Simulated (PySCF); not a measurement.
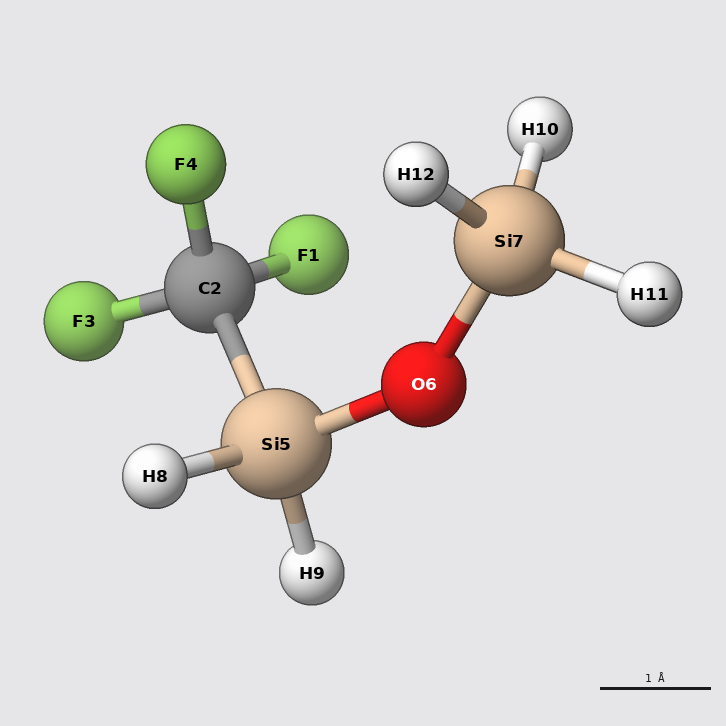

The atoms are numbered. The geometry was computed by an optimisation with PBE0-D3(BJ)/def2-SVP. No frequency run is at hand to confirm it as a minimum.

What are the angles F1–C2–F3, F1–C2–F4, F1–C2–Si5, C2–Si5–O6, C2–Si5–H8, F3–C2–F4, F3–C2–Si5, Si5–O6–Si7, O6–Si5–H9, O6–Si7–H10, O6–Si7–H11, O6–Si7–H12?

| angle | degrees |
| --- | --- |
| F1–C2–F3 | 107.5 |
| F1–C2–F4 | 106.9 |
| F1–C2–Si5 | 111.9 |
| C2–Si5–O6 | 107.2 |
| C2–Si5–H8 | 107.1 |
| F3–C2–F4 | 107.4 |
| F3–C2–Si5 | 112.3 |
| Si5–O6–Si7 | 146.3 |
| O6–Si5–H9 | 110.6 |
| O6–Si7–H10 | 109.8 |
| O6–Si7–H11 | 107.6 |
| O6–Si7–H12 | 109.8 |

Run time: the PBE0-D3(BJ)/def2-SVP geometry optimisation behind this took 1.7 min of wall time on one thread of Arm Neoverse V2. Shared host.
